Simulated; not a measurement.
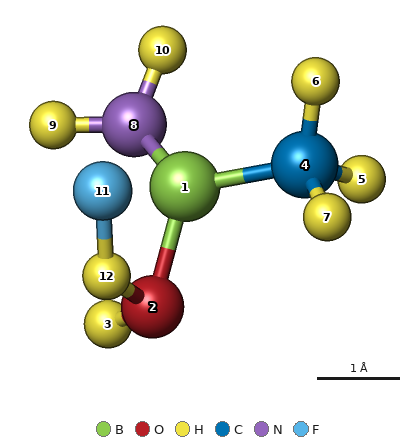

Fig. 1: The structure as given in the input (ball-and-stick view, seen at a tilt; atoms are numbered from 1 in the order of the input). Bond lengths as drawn: B–C 1.58 Å, B–N 1.43 Å, B–O 1.54 Å, C–H 1.09 Å, F–H 1.18 Å, H–N 1.00 Å and H–O 0.95 to 1.15 Å.

# Molecular dynamics, with input and output: CH$_{7}$BFNO (part 1 of 5)

System: CH$_{7}$BFNO.
Method: RHF/6-31G*.

It belongs to a series of runs on one base structure; here: dynamics from the highest image of the converged band. Figures and captions count atoms from 1; the log counts them from 0 in places.

The program's output:
```
Engine: dft, aarch64-unknown-linux-gnu
Functional definition: HF
  exchange = exact_x
  correlation = 0
1000 factors; integrals over basis functions are off by at most 4.7e-4 eV
mean field evaluation 1: about -8034.8469 eV, gradient 4.3e1 eV
mean field evaluation 2: about -8034.9041 eV, gradient 4.3e1 eV
mean field evaluation 4: about -8038.7102 eV, gradient 3.2e0 eV
mean field evaluation 8: about -8038.7457 eV, gradient 1.2e-4 eV
mean field -8038.74566925 eV, -295.4184544876 hartree, gradient 1.6e-5 eV, S^2 0.000000; 0 other end points of the search recorded, 0 dependent functions left out
the calculation of the forces begins
reference -8038.74566925 eV, -295.4184544876 hartree; 21, 21 occupied and 68, 68 virtual orbitals, 1000 factors
md step     0: t =     0.00 fs  T =   300.0 K  F+E_penalty+E_count = -8038.74566925 eV  E_kin = 0.387780 eV  conserved = -8038.35788926 eV  (32 SCF iters)
these checks for a lower state are left out or cut short: starts, cluster_reference, orbital_swaps, neighbouring_geometries, increment
1000 factors; integrals over basis functions are off by at most 4.9e-4 eV
mean field evaluation 16: about -8038.7427 eV, gradient 9.0e-4 eV
mean field -8038.74266251 eV, -295.4183439917 hartree, gradient 1.9e-5 eV, S^2 0.000000; 0 other end points of the search recorded, 0 dependent functions left out
the calculation of the forces begins
reference -8038.74266251 eV, -295.4183439917 hartree; 21, 21 occupied and 68, 68 virtual orbitals, 1000 factors
md step     1: t =     0.50 fs  T =   297.7 K  F+E_penalty+E_count = -8038.74266251 eV  E_kin = 0.384818 eV  conserved = -8038.35784439 eV  (32 SCF iters)
[... from here on the SCF iterations and repeated set-up lines of each step are left out, up to the last step ...]
md step     2: t =     1.00 fs  T =   291.4 K  F+E_penalty+E_count = -8038.73440981 eV  E_kin = 0.376680 eV  conserved = -8038.35772986 eV  (32 SCF iters)
md step     3: t =     1.50 fs  T =   282.6 K  F+E_penalty+E_count = -8038.72284066 eV  E_kin = 0.365233 eV  conserved = -8038.35760724 eV  (32 SCF iters)
md step     4: t =     2.00 fs  T =   272.8 K  F+E_penalty+E_count = -8038.71012156 eV  E_kin = 0.352585 eV  conserved = -8038.35753640 eV  (32 SCF iters)
md step     5: t =     2.50 fs  T =   263.2 K  F+E_penalty+E_count = -8038.69773324 eV  E_kin = 0.340185 eV  conserved = -8038.35754819 eV  (32 SCF iters)
md step     6: t =     3.00 fs  T =   254.0 K  F+E_penalty+E_count = -8038.68598574 eV  E_kin = 0.328356 eV  conserved = -8038.35763001 eV  (32 SCF iters)
md step     7: t =     3.50 fs  T =   244.8 K  F+E_penalty+E_count = -8038.67420332 eV  E_kin = 0.316479 eV  conserved = -8038.35772422 eV  (32 SCF iters)
md step     8: t =     4.00 fs  T =   235.1 K  F+E_penalty+E_count = -8038.66158031 eV  E_kin = 0.303833 eV  conserved = -8038.35774681 eV  (32 SCF iters)
md step     9: t =     4.50 fs  T =   225.0 K  F+E_penalty+E_count = -8038.64840243 eV  E_kin = 0.290773 eV  conserved = -8038.35762974 eV  (32 SCF iters)
md step    10: t =     5.00 fs  T =   216.3 K  F+E_penalty+E_count = -8038.63697967 eV  E_kin = 0.279602 eV  conserved = -8038.35737788 eV  (32 SCF iters)
md step    11: t =     5.50 fs  T =   212.3 K  F+E_penalty+E_count = -8038.63146634 eV  E_kin = 0.274365 eV  conserved = -8038.35710114 eV  (32 SCF iters)
md step    12: t =     6.00 fs  T =   216.0 K  F+E_penalty+E_count = -8038.63617051 eV  E_kin = 0.279201 eV  conserved = -8038.35696931 eV  (32 SCF iters)
md step    13: t =     6.50 fs  T =   229.0 K  F+E_penalty+E_count = -8038.65308156 eV  E_kin = 0.295990 eV  conserved = -8038.35709115 eV  (32 SCF iters)
md step    14: t =     7.00 fs  T =   249.8 K  F+E_penalty+E_count = -8038.68034236 eV  E_kin = 0.322922 eV  conserved = -8038.35742065 eV  (32 SCF iters)
md step    15: t =     7.50 fs  T =   274.8 K  F+E_penalty+E_count = -8038.71299067 eV  E_kin = 0.355208 eV  conserved = -8038.35778314 eV  (32 SCF iters)
md step    16: t =     8.00 fs  T =   299.8 K  F+E_penalty+E_count = -8038.74557638 eV  E_kin = 0.387577 eV  conserved = -8038.35799949 eV  (32 SCF iters)
md step    17: t =     8.50 fs  T =   322.5 K  F+E_penalty+E_count = -8038.77486829 eV  E_kin = 0.416876 eV  conserved = -8038.35799223 eV  (32 SCF iters)
md step    18: t =     9.00 fs  T =   342.9 K  F+E_penalty+E_count = -8038.80107120 eV  E_kin = 0.443268 eV  conserved = -8038.35780338 eV  (32 SCF iters)
md step    19: t =     9.50 fs  T =   363.4 K  F+E_penalty+E_count = -8038.82722054 eV  E_kin = 0.469674 eV  conserved = -8038.35754625 eV  (33 SCF iters)
md step    20: t =    10.00 fs  T =   386.9 K  F+E_penalty+E_count = -8038.85743229 eV  E_kin = 0.500086 eV  conserved = -8038.35734584 eV  (32 SCF iters)
md step    21: t =    10.50 fs  T =   415.9 K  F+E_penalty+E_count = -8038.89492991 eV  E_kin = 0.537633 eV  conserved = -8038.35729642 eV  (32 SCF iters)
md step    22: t =    11.00 fs  T =   451.1 K  F+E_penalty+E_count = -8038.94053928 eV  E_kin = 0.583100 eV  conserved = -8038.35743912 eV  (32 SCF iters)
md step    23: t =    11.50 fs  T =   490.7 K  F+E_penalty+E_count = -8038.99204528 eV  E_kin = 0.634296 eV  conserved = -8038.35774935 eV  (32 SCF iters)
md step    24: t =    12.00 fs  T =   531.1 K  F+E_penalty+E_count = -8039.04462870 eV  E_kin = 0.686500 eV  conserved = -8038.35812835 eV  (32 SCF iters)
md step    25: t =    12.50 fs  T =   567.9 K  F+E_penalty+E_count = -8039.09248601 eV  E_kin = 0.734075 eV  conserved = -8038.35841135 eV  (32 SCF iters)
md step    26: t =    13.00 fs  T =   598.0 K  F+E_penalty+E_count = -8039.13143717 eV  E_kin = 0.773019 eV  conserved = -8038.35841830 eV  (32 SCF iters)
md step    27: t =    13.50 fs  T =   621.7 K  F+E_penalty+E_count = -8039.16163880 eV  E_kin = 0.803569 eV  conserved = -8038.35806972 eV  (32 SCF iters)
md step    28: t =    14.00 fs  T =   643.0 K  F+E_penalty+E_count = -8039.18862092 eV  E_kin = 0.831107 eV  conserved = -8038.35751411 eV  (32 SCF iters)
md step    29: t =    14.50 fs  T =   668.2 K  F+E_penalty+E_count = -8039.22088147 eV  E_kin = 0.863771 eV  conserved = -8038.35711079 eV  (32 SCF iters)
md step    30: t =    15.00 fs  T =   702.0 K  F+E_penalty+E_count = -8039.26451297 eV  E_kin = 0.907342 eV  conserved = -8038.35717055 eV  (32 SCF iters)
md step    31: t =    15.50 fs  T =   743.5 K  F+E_penalty+E_count = -8039.31868301 eV  E_kin = 0.961017 eV  conserved = -8038.35766582 eV  (32 SCF iters)
md step    32: t =    16.00 fs  T =   787.4 K  F+E_penalty+E_count = -8039.37604524 eV  E_kin = 1.017791 eV  conserved = -8038.35825412 eV  (32 SCF iters)
md step    33: t =    16.50 fs  T =   827.2 K  F+E_penalty+E_count = -8039.42776695 eV  E_kin = 1.069181 eV  conserved = -8038.35858553 eV  (31 SCF iters)
md step    34: t =    17.00 fs  T =   858.9 K  F+E_penalty+E_count = -8039.46879936 eV  E_kin = 1.110253 eV  conserved = -8038.35854666 eV  (31 SCF iters)
md step    35: t =    17.50 fs  T =   883.1 K  F+E_penalty+E_count = -8039.49976031 eV  E_kin = 1.141504 eV  conserved = -8038.35825625 eV  (31 SCF iters)
md step    36: t =    18.00 fs  T =   903.1 K  F+E_penalty+E_count = -8039.52527854 eV  E_kin = 1.167354 eV  conserved = -8038.35792497 eV  (31 SCF iters)
md step    37: t =    18.50 fs  T =   923.0 K  F+E_penalty+E_count = -8039.55076045 eV  E_kin = 1.193021 eV  conserved = -8038.35773987 eV  (31 SCF iters)
md step    38: t =    19.00 fs  T =   945.1 K  F+E_penalty+E_count = -8039.57942664 eV  E_kin = 1.221621 eV  conserved = -8038.35780605 eV  (31 SCF iters)
md step    39: t =    19.50 fs  T =   969.0 K  F+E_penalty+E_count = -8039.61059926 eV  E_kin = 1.252468 eV  conserved = -8038.35813119 eV  (31 SCF iters)
md step    40: t =    20.00 fs  T =   991.0 K  F+E_penalty+E_count = -8039.63956713 eV  E_kin = 1.280944 eV  conserved = -8038.35862340 eV  (35 SCF iters)
md step    41: t =    20.50 fs  T =  1005.7 K  F+E_penalty+E_count = -8039.65907901 eV  E_kin = 1.299981 eV  conserved = -8038.35909772 eV  (31 SCF iters)
md step    42: t =    21.00 fs  T =  1008.0 K  F+E_penalty+E_count = -8039.66228864 eV  E_kin = 1.302971 eV  conserved = -8038.35931733 eV  (31 SCF iters)
md step    43: t =    21.50 fs  T =   995.9 K  F+E_penalty+E_count = -8039.64640767 eV  E_kin = 1.287308 eV  conserved = -8038.35910012 eV  (31 SCF iters)
md step    44: t =    22.00 fs  T =   972.4 K  F+E_penalty+E_count = -8039.61535490 eV  E_kin = 1.256880 eV  conserved = -8038.35847442 eV  (31 SCF iters)
md step    45: t =    22.50 fs  T =   944.9 K  F+E_penalty+E_count = -8039.57912485 eV  E_kin = 1.221375 eV  conserved = -8038.35774948 eV  (31 SCF iters)
md step    46: t =    23.00 fs  T =   922.0 K  F+E_penalty+E_count = -8039.54905259 eV  E_kin = 1.191718 eV  conserved = -8038.35733502 eV  (32 SCF iters)
md step    47: t =    23.50 fs  T =   908.5 K  F+E_penalty+E_count = -8039.53175457 eV  E_kin = 1.174354 eV  conserved = -8038.35740052 eV  (32 SCF iters)
md step    48: t =    24.00 fs  T =   904.3 K  F+E_penalty+E_count = -8039.52660743 eV  E_kin = 1.168864 eV  conserved = -8038.35774365 eV  (31 SCF iters)
md step    49: t =    24.50 fs  T =   905.6 K  F+E_penalty+E_count = -8039.52863079 eV  E_kin = 1.170611 eV  conserved = -8038.35801934 eV  (32 SCF iters)
md step    50: t =    25.00 fs  T =   909.5 K  F+E_penalty+E_count = -8039.53359798 eV  E_kin = 1.175562 eV  conserved = -8038.35803549 eV  (33 SCF iters)
md step    51: t =    25.50 fs  T =   915.4 K  F+E_penalty+E_count = -8039.54108247 eV  E_kin = 1.183253 eV  conserved = -8038.35782902 eV  (33 SCF iters)
md step    52: t =    26.00 fs  T =   925.7 K  F+E_penalty+E_count = -8039.55409384 eV  E_kin = 1.196531 eV  conserved = -8038.35756290 eV  (33 SCF iters)
md step    53: t =    26.50 fs  T =   943.3 K  F+E_penalty+E_count = -8039.57666179 eV  E_kin = 1.219257 eV  conserved = -8038.35740491 eV  (33 SCF iters)
md step    54: t =    27.00 fs  T =   969.9 K  F+E_penalty+E_count = -8039.61119280 eV  E_kin = 1.253727 eV  conserved = -8038.35746587 eV  (33 SCF iters)
md step    55: t =    27.50 fs  T =  1004.9 K  F+E_penalty+E_count = -8039.65666162 eV  E_kin = 1.298881 eV  conserved = -8038.35778078 eV  (32 SCF iters)
md step    56: t =    28.00 fs  T =  1044.2 K  F+E_penalty+E_count = -8039.70803344 eV  E_kin = 1.349732 eV  conserved = -8038.35830135 eV  (32 SCF iters)
md step    57: t =    28.50 fs  T =  1081.7 K  F+E_penalty+E_count = -8039.75707800 eV  E_kin = 1.398190 eV  conserved = -8038.35888776 eV  (32 SCF iters)
md step    58: t =    29.00 fs  T =  1110.4 K  F+E_penalty+E_count = -8039.79466154 eV  E_kin = 1.435341 eV  conserved = -8038.35932043 eV  (32 SCF iters)
md step    59: t =    29.50 fs  T =  1125.5 K  F+E_penalty+E_count = -8039.81422349 eV  E_kin = 1.454850 eV  conserved = -8038.35937336 eV  (32 SCF iters)
md step    60: t =    30.00 fs  T =  1126.6 K  F+E_penalty+E_count = -8039.81517864 eV  E_kin = 1.456210 eV  conserved = -8038.35896823 eV  (32 SCF iters)
md step    61: t =    30.50 fs  T =  1118.4 K  F+E_penalty+E_count = -8039.80389797 eV  E_kin = 1.445584 eV  conserved = -8038.35831433 eV  (32 SCF iters)
md step    62: t =    31.00 fs  T =  1108.3 K  F+E_penalty+E_count = -8039.79038314 eV  E_kin = 1.432555 eV  conserved = -8038.35782851 eV  (35 SCF iters)
md step    63: t =    31.50 fs  T =  1101.8 K  F+E_penalty+E_count = -8039.78204302 eV  E_kin = 1.424248 eV  conserved = -8038.35779462 eV  (32 SCF iters)
md step    64: t =    32.00 fs  T =  1099.7 K  F+E_penalty+E_count = -8039.77952436 eV  E_kin = 1.421422 eV  conserved = -8038.35810251 eV  (32 SCF iters)
md step    65: t =    32.50 fs  T =  1098.5 K  F+E_penalty+E_count = -8039.77826312 eV  E_kin = 1.419874 eV  conserved = -8038.35838948 eV  (32 SCF iters)
md step    66: t =    33.00 fs  T =  1095.0 K  F+E_penalty+E_count = -8039.77381000 eV  E_kin = 1.415423 eV  conserved = -8038.35838675 eV  (31 SCF iters)
md step    67: t =    33.50 fs  T =  1089.2 K  F+E_penalty+E_count = -8039.76597435 eV  E_kin = 1.407892 eV  conserved = -8038.35808267 eV  (31 SCF iters)
md step    68: t =    34.00 fs  T =  1084.3 K  F+E_penalty+E_count = -8039.75921447 eV  E_kin = 1.401574 eV  conserved = -8038.35764079 eV  (31 SCF iters)
md step    69: t =    34.50 fs  T =  1085.4 K  F+E_penalty+E_count = -8039.76024675 eV  E_kin = 1.402989 eV  conserved = -8038.35725796 eV  (32 SCF iters)
md step    70: t =    35.00 fs  T =  1096.9 K  F+E_penalty+E_count = -8039.77496924 eV  E_kin = 1.417888 eV  conserved = -8038.35708123 eV  (32 SCF iters)
md step    71: t =    35.50 fs  T =  1120.9 K  F+E_penalty+E_count = -8039.80607536 eV  E_kin = 1.448892 eV  conserved = -8038.35718290 eV  (31 SCF iters)
md step    72: t =    36.00 fs  T =  1156.1 K  F+E_penalty+E_count = -8039.85187713 eV  E_kin = 1.494327 eV  conserved = -8038.35755028 eV  (32 SCF iters)
md step    73: t =    36.50 fs  T =  1198.0 K  F+E_penalty+E_count = -8039.90654483 eV  E_kin = 1.548471 eV  conserved = -8038.35807422 eV  (32 SCF iters)
md step    74: t =    37.00 fs  T =  1240.4 K  F+E_penalty+E_count = -8039.96191049 eV  E_kin = 1.603357 eV  conserved = -8038.35855363 eV  (32 SCF iters)
md step    75: t =    37.50 fs  T =  1278.0 K  F+E_penalty+E_count = -8040.01064643 eV  E_kin = 1.651883 eV  conserved = -8038.35876341 eV  (32 SCF iters)
md step    76: t =    38.00 fs  T =  1308.3 K  F+E_penalty+E_count = -8040.04965574 eV  E_kin = 1.691051 eV  conserved = -8038.35860468 eV  (32 SCF iters)
md step    77: t =    38.50 fs  T =  1333.1 K  F+E_penalty+E_count = -8040.08139181 eV  E_kin = 1.723146 eV  conserved = -8038.35824538 eV  (32 SCF iters)
md step    78: t =    39.00 fs  T =  1356.3 K  F+E_penalty+E_count = -8040.11120181 eV  E_kin = 1.753149 eV  conserved = -8038.35805279 eV  (32 SCF iters)
md step    79: t =    39.50 fs  T =  1379.9 K  F+E_penalty+E_count = -8040.14188995 eV  E_kin = 1.783612 eV  conserved = -8038.35827810 eV  (32 SCF iters)
md step    80: t =    40.00 fs  T =  1401.2 K  F+E_penalty+E_count = -8040.17006022 eV  E_kin = 1.811250 eV  conserved = -8038.35881052 eV  (32 SCF iters)
md step    81: t =    40.50 fs  T =  1414.5 K  F+E_penalty+E_count = -8040.18768931 eV  E_kin = 1.828391 eV  conserved = -8038.35929848 eV  (31 SCF iters)
md step    82: t =    41.00 fs  T =  1414.1 K  F+E_penalty+E_count = -8040.18727641 eV  E_kin = 1.827812 eV  conserved = -8038.35946474 eV  (31 SCF iters)
md step    83: t =    41.50 fs  T =  1397.8 K  F+E_penalty+E_count = -8040.16608475 eV  E_kin = 1.806819 eV  conserved = -8038.35926550 eV  (31 SCF iters)
md step    84: t =    42.00 fs  T =  1367.9 K  F+E_penalty+E_count = -8040.12699068 eV  E_kin = 1.768159 eV  conserved = -8038.35883138 eV  (31 SCF iters)
md step    85: t =    42.50 fs  T =  1329.3 K  F+E_penalty+E_count = -8040.07660280 eV  E_kin = 1.718259 eV  conserved = -8038.35834370 eV  (33 SCF iters)
md step    86: t =    43.00 fs  T =  1287.7 K  F+E_penalty+E_count = -8040.02245102 eV  E_kin = 1.664495 eV  conserved = -8038.35795565 eV  (33 SCF iters)
md step    87: t =    43.50 fs  T =  1247.7 K  F+E_penalty+E_count = -8039.97053484 eV  E_kin = 1.612773 eV  conserved = -8038.35776201 eV  (33 SCF iters)
md step    88: t =    44.00 fs  T =  1211.5 K  F+E_penalty+E_count = -8039.92379800 eV  E_kin = 1.566010 eV  conserved = -8038.35778777 eV  (33 SCF iters)
md step    89: t =    44.50 fs  T =  1178.9 K  F+E_penalty+E_count = -8039.88177451 eV  E_kin = 1.523801 eV  conserved = -8038.35797366 eV  (33 SCF iters)
md step    90: t =    45.00 fs  T =  1147.6 K  F+E_penalty+E_count = -8039.84161532 eV  E_kin = 1.483446 eV  conserved = -8038.35816952 eV  (33 SCF iters)
md step    91: t =    45.50 fs  T =  1115.8 K  F+E_penalty+E_count = -8039.80051455 eV  E_kin = 1.442344 eV  conserved = -8038.35817099 eV  (33 SCF iters)
md step    92: t =    46.00 fs  T =  1083.8 K  F+E_penalty+E_count = -8039.75882496 eV  E_kin = 1.400984 eV  conserved = -8038.35784053 eV  (33 SCF iters)
md step    93: t =    46.50 fs  T =  1055.8 K  F+E_penalty+E_count = -8039.72197155 eV  E_kin = 1.364706 eV  conserved = -8038.35726557 eV  (33 SCF iters)
md step    94: t =    47.00 fs  T =  1038.3 K  F+E_penalty+E_count = -8039.69890208 eV  E_kin = 1.342117 eV  conserved = -8038.35678542 eV  (33 SCF iters)
md step    95: t =    47.50 fs  T =  1036.8 K  F+E_penalty+E_count = -8039.69692780 eV  E_kin = 1.340180 eV  conserved = -8038.35674763 eV  (33 SCF iters)
md step    96: t =    48.00 fs  T =  1051.7 K  F+E_penalty+E_count = -8039.71660963 eV  E_kin = 1.359425 eV  conserved = -8038.35718489 eV  (33 SCF iters)
md step    97: t =    48.50 fs  T =  1078.0 K  F+E_penalty+E_count = -8039.75127715 eV  E_kin = 1.393487 eV  conserved = -8038.35779064 eV  (33 SCF iters)
md step    98: t =    49.00 fs  T =  1108.9 K  F+E_penalty+E_count = -8039.79153834 eV  E_kin = 1.433327 eV  conserved = -8038.35821167 eV  (33 SCF iters)
md step    99: t =    49.50 fs  T =  1139.0 K  F+E_penalty+E_count = -8039.83063374 eV  E_kin = 1.472330 eV  conserved = -8038.35830407 eV  (33 SCF iters)
md step   100: t =    50.00 fs  T =  1167.2 K  F+E_penalty+E_count = -8039.86680962 eV  E_kin = 1.508662 eV  conserved = -8038.35814794 eV  (33 SCF iters)
md step   101: t =    50.50 fs  T =  1194.7 K  F+E_penalty+E_count = -8039.90225773 eV  E_kin = 1.544333 eV  conserved = -8038.35792461 eV  (33 SCF iters)
md step   102: t =    51.00 fs  T =  1224.3 K  F+E_penalty+E_count = -8039.94034765 eV  E_kin = 1.582543 eV  conserved = -8038.35780510 eV  (33 SCF iters)
md step   103: t =    51.50 fs  T =  1257.2 K  F+E_penalty+E_count = -8039.98289437 eV  E_kin = 1.624997 eV  conserved = -8038.35789749 eV  (33 SCF iters)
md step   104: t =    52.00 fs  T =  1292.1 K  F+E_penalty+E_count = -8040.02839662 eV  E_kin = 1.670169 eV  conserved = -8038.35822803 eV  (33 SCF iters)
md step   105: t =    52.50 fs  T =  1325.2 K  F+E_penalty+E_count = -8040.07162747 eV  E_kin = 1.712899 eV  conserved = -8038.35872883 eV  (35 SCF iters)
md step   106: t =    53.00 fs  T =  1350.4 K  F+E_penalty+E_count = -8040.10478490 eV  E_kin = 1.745555 eV  conserved = -8038.35923040 eV  (33 SCF iters)
md step   107: t =    53.50 fs  T =  1362.2 K  F+E_penalty+E_count = -8040.12023480 eV  E_kin = 1.760740 eV  conserved = -8038.35949466 eV  (32 SCF iters)
md step   108: t =    54.00 fs  T =  1357.6 K  F+E_penalty+E_count = -8040.11419525 eV  E_kin = 1.754863 eV  conserved = -8038.35933237 eV  (32 SCF iters)
md step   109: t =    54.50 fs  T =  1338.9 K  F+E_penalty+E_count = -8040.08947005 eV  E_kin = 1.730690 eV  conserved = -8038.35878006 eV  (32 SCF iters)
md step   110: t =    55.00 fs  T =  1312.5 K  F+E_penalty+E_count = -8040.05467470 eV  E_kin = 1.696511 eV  conserved = -8038.35816322 eV  (32 SCF iters)
md step   111: t =    55.50 fs  T =  1285.3 K  F+E_penalty+E_count = -8040.01926651 eV  E_kin = 1.661390 eV  conserved = -8038.35787635 eV  (32 SCF iters)
md step   112: t =    56.00 fs  T =  1260.8 K  F+E_penalty+E_count = -8039.98772154 eV  E_kin = 1.629689 eV  conserved = -8038.35803258 eV  (32 SCF iters)
md step   113: t =    56.50 fs  T =  1237.4 K  F+E_penalty+E_count = -8039.95784410 eV  E_kin = 1.599460 eV  conserved = -8038.35838382 eV  (32 SCF iters)
md step   114: t =    57.00 fs  T =  1211.4 K  F+E_penalty+E_count = -8039.92437732 eV  E_kin = 1.565796 eV  conserved = -8038.35858102 eV  (32 SCF iters)
md step   115: t =    57.50 fs  T =  1180.4 K  F+E_penalty+E_count = -8039.88425234 eV  E_kin = 1.525808 eV  conserved = -8038.35844452 eV  (32 SCF iters)
md step   116: t =    58.00 fs  T =  1146.1 K  F+E_penalty+E_count = -8039.83946960 eV  E_kin = 1.481453 eV  conserved = -8038.35801695 eV  (32 SCF iters)
md step   117: t =    58.50 fs  T =  1113.4 K  F+E_penalty+E_count = -8039.79660283 eV  E_kin = 1.439133 eV  conserved = -8038.35746989 eV  (32 SCF iters)
md step   118: t =    59.00 fs  T =  1088.7 K  F+E_penalty+E_count = -8039.76419765 eV  E_kin = 1.407201 eV  conserved = -8038.35699656 eV  (32 SCF iters)
md step   119: t =    59.50 fs  T =  1077.6 K  F+E_penalty+E_count = -8039.74971065 eV  E_kin = 1.392964 eV  conserved = -8038.35674668 eV  (32 SCF iters)
md step   120: t =    60.00 fs  T =  1083.3 K  F+E_penalty+E_count = -8039.75708443 eV  E_kin = 1.400287 eV  conserved = -8038.35679721 eV  (32 SCF iters)
md step   121: t =    60.50 fs  T =  1105.0 K  F+E_penalty+E_count = -8039.78550999 eV  E_kin = 1.428374 eV  conserved = -8038.35713586 eV  (32 SCF iters)
md step   122: t =    61.00 fs  T =  1138.8 K  F+E_penalty+E_count = -8039.82967055 eV  E_kin = 1.472022 eV  conserved = -8038.35764894 eV  (32 SCF iters)
md step   123: t =    61.50 fs  T =  1178.6 K  F+E_penalty+E_count = -8039.88162030 eV  E_kin = 1.523488 eV  conserved = -8038.35813255 eV  (32 SCF iters)
md step   124: t =    62.00 fs  T =  1219.0 K  F+E_penalty+E_count = -8039.93401784 eV  E_kin = 1.575650 eV  conserved = -8038.35836773 eV  (32 SCF iters)
```

Time and hardware: the run behind this (12 atoms in its input) needed 5.8 min (wall time) on one thread of Arm Neoverse V1, with a peak memory of 0.16 GiB. Launch command: `dft run input.yaml --threads 1 --pin off --max-ram 2048MiB --backend cpu --events-out ev --progress --plain --runs-dir out`. The host was shared with other jobs. The program was a development build.
